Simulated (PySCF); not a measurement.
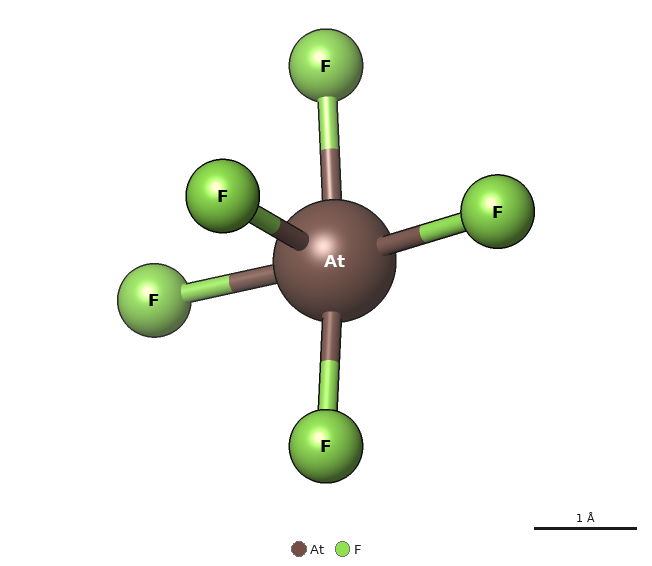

Ball-and-stick drawing of a structure.

What does the picture show?

Formula AtF5. The point group is C4v. Coordination: 1 At square pyramidal.

More results for the same structure follow; atom numbers are the same in all pictures, views and colours differ. Computed geometry: B3LYP/def2-SVP with core potentials optimisation.

## Bond orders

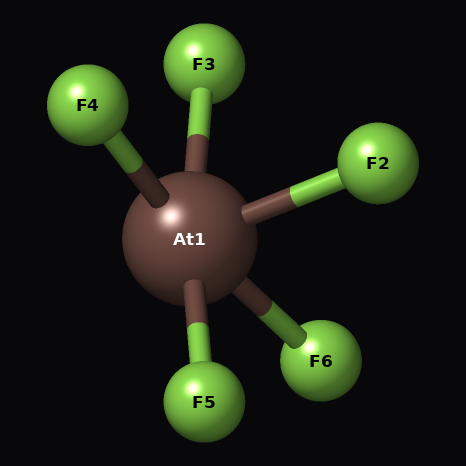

Every bond is drawn as one stick. Method: B3LYP/def2-SVP, core potentials on At (PySCF 2.14.0).

List the Mayer bond orders of At1–F2, At1–F3 (one bond of each equivalent set).

| bond | Mayer order | length (Å) |
| --- | --- | --- |
| At1–F2 | 0.85 | 1.982 |
| At1–F3 | 0.84 | 2.035 |

## Electronic properties

Properties computed with RKS-based B3LYP, At def2-SVP with ECP60, F def2-SVP; scalar-relativistic core potentials; density fitting (PySCF 2.14.0).

Predict the main results.

- dipole moment: 3.27 D
- HOMO energy (Kohn–Sham orbital): −10.37 eV
- LUMO energy (Kohn–Sham orbital): −4.79 eV
- HOMO–LUMO gap: 5.58 eV
- mean static polarisability: 38.1 bohr³
- ideal-gas entropy at 298 K (rigid rotor, harmonic): 363.5 J/(mol K)
- harmonic zero-point energy: 25.9 kJ/mol

## Thermal motion

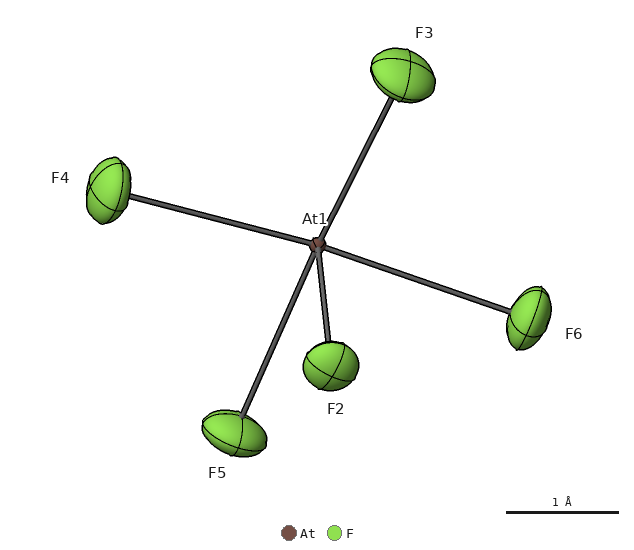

Displacement ellipsoids at the 50 % level, enlarged 3 times, from the internal vibrations of the free molecule (harmonic, no overall translation or rotation; no half-axis is drawn under 0.075 Å). Vibrations computed with RKS-based B3LYP, At def2-SVP with ECP60, F def2-SVP; scalar-relativistic core potentials; density fitting (PySCF 2.14.0). Temperature: 100 K.

> Which atom has the largest mean-square displacement?

F3, F4, F5, F6, with U_eq = 0.0034 Å².

Give the displacement parameters, one line for each set of equivalent atoms.

```csv
atom,U_eq (Å²),rms amplitudes (Å)
At1,0.00010,"0.009, 0.009, 0.011"
F2,0.0024,"0.038, 0.054, 0.054"
"F3, F4, F5, F6",0.0034,"0.038, 0.065, 0.066"
```

Cost: the PySCF run behind this (6 atoms in its input) took 75 s (wall time) on 2 threads of Arm Neoverse N1. The host was shared, so the time is rough.
